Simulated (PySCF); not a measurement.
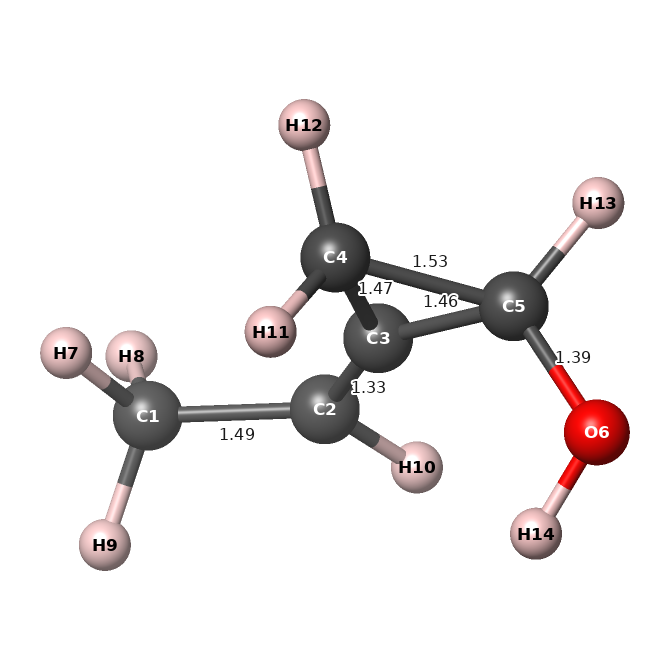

Bond lengths are marked in Å; every bond is drawn as one stick. The computed structure is the end point of a PBE0-D3(BJ)/def2-SVP optimisation. No frequency run is at hand to confirm it as a minimum.

Question: Which of the marked bonds are single, double, triple or aromatic?

Answer: C1–C2 single; C2–C3 double; C3–C4 single; C3–C5 single; C4–C5 single; C5–O6 single.

Question: Write the SMILES.

Answer: C/C=C1\C[C@H]1O

Run time: the PBE0-D3(BJ)/def2-SVP geometry optimisation behind this (14 atoms in its input) took 22 s (wall time) on one thread (processor not recorded).
